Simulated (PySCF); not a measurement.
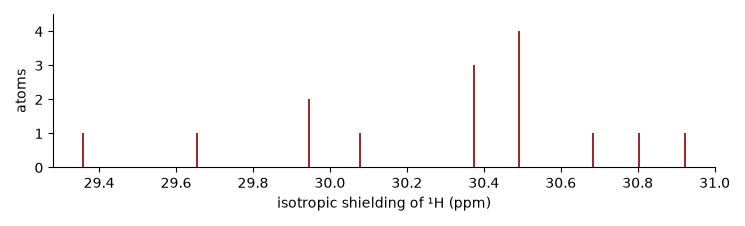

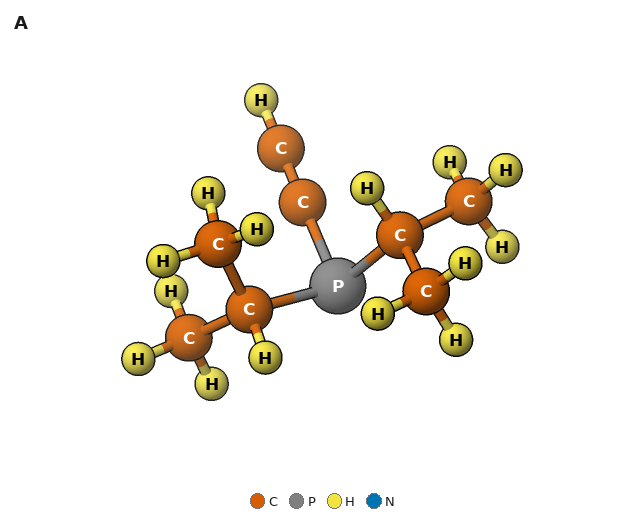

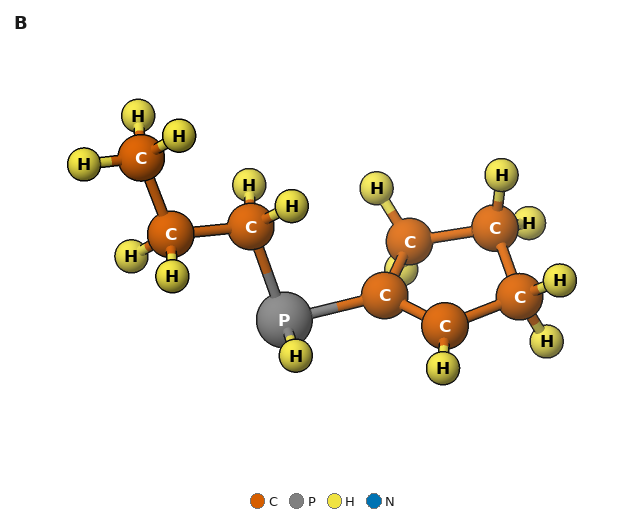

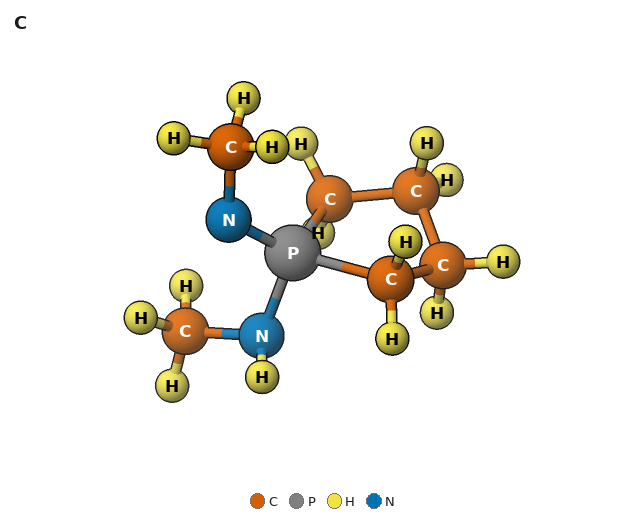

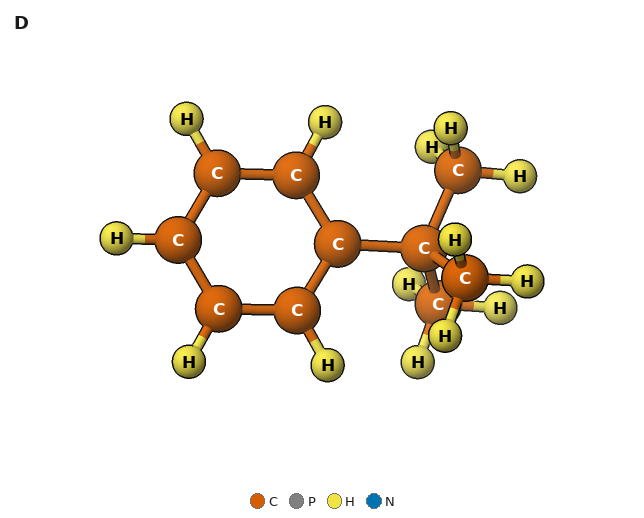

The sticks are computed shieldings of one of the molecules, for one fixed geometry (GFN2-xTB) with near-equal lines merged to their mean. Low shielding means a high chemical shift. Method: GIAO PBE0/pcSseg-1 NMR shielding, non-relativistic, gas phase (PySCF 2.14.0).

**Which molecule gives this pattern?**

A, `C#CP(C(C)C)C(C)C`. Its 15 H atoms give lines at 29.36, 29.65, 29.95 (2 atoms), 30.08, 30.38 (3 atoms), 30.49 (4 atoms), 30.68, 30.80, 30.92 ppm.

The geometry is semi-empirical. Around P such bond lengths and angles can be off by a tenth of an ångström or more and by several degrees, and values that hang on the shape move with them.

Cost: 4 timed runs behind this (PBE0/pcSseg-1 NMR shielding; inputs of 24 atoms) needed 51 to 74 s of wall time each, on one thread (processor not recorded).
